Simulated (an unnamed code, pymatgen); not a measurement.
# Powder pattern of Mg3As

Space group Pm-3m (no. 221), a = 4.3138 Å.

| site | atom | x | y | z |
| --- | --- | --- | --- | --- |
| 1a | As | 0 | 0 | 0 |
| 3c | Mg | 0 | 1/2 | 1/2 |

A made-up structure: cell and coordinates come from a r2SCAN relaxation of a made-up starting structure.

Predict the lines for neutrons of λ = 2.41 Å, 10° to 120° (lines of intensity 1 or more), with no thermal factor.

```
 2θ (°)   d (Å)      I  hkl
 57.871  2.4906  100.0  111
 67.928  2.1569   59.4  200
104.387  1.5252   80.3  220
```

The strongest lines are 111 at 57.87°, 220 at 104.39° and 200 at 67.93°. These are simulated lines (pymatgen; kinematic powder neutron diffraction, constant wavelength, bound coherent scattering lengths of natural elements, Lorentz factor 1/(sin² θ cos θ), nuclear scattering alone).

Intensity goes as |F|² × multiplicity × Lorentz factor, with F = Σ b exp(−B s²) × Σ exp 2πi(hx + ky + lz) over the elements, s = sin θ/λ (b in fm):

| hkl | s (Å⁻¹) | As: b·T × phase sum | Mg: b·T × phase sum | abs F | m | L | I |
| --- | --- | --- | --- | --- | --- | --- | --- |
| 111 | 0.201 | 6.58 × (1.00) | 5.38 × (3.00) | 22.7 | 8 | 4.9 | 100.0 |
| 200 | 0.232 | 6.58 × (1.00) | 5.38 × (3.00) | 22.7 | 6 | 3.9 | 59.4 |
| 220 | 0.328 | 6.58 × (1.00) | 5.38 × (3.00) | 22.7 | 12 | 2.6 | 80.3 |

For 111, |F| is 100 % of what all atoms in phase would give; for 111 it is 100 %.

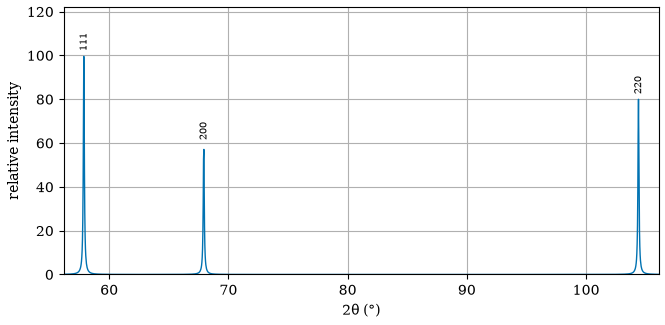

The lines, drawn with a common width; the strongest carry their indices.

Measured cost of the runs behind these results (Mg3As), all on 4 threads of Intel Xeon Platinum 8488C (Sapphire Rapids), shared host:

| program | run | level | atoms | k-mesh | cutoff | wall time |
| --- | --- | --- | --- | --- | --- | --- |
| pymatgen | neutron powder pattern | – | – | – | – | 2 s |
| unnamed code | cell relaxation | r2SCAN | 4 | 6×6×6 | 500 eV | 5.9 s |

[Logs are printed without paths, hosts, clocks, repeated set-up lines and the standing remarks that a program may print on its own settings, such as how far it seeks lower states.]

[A formula made up here can match a known compound.]
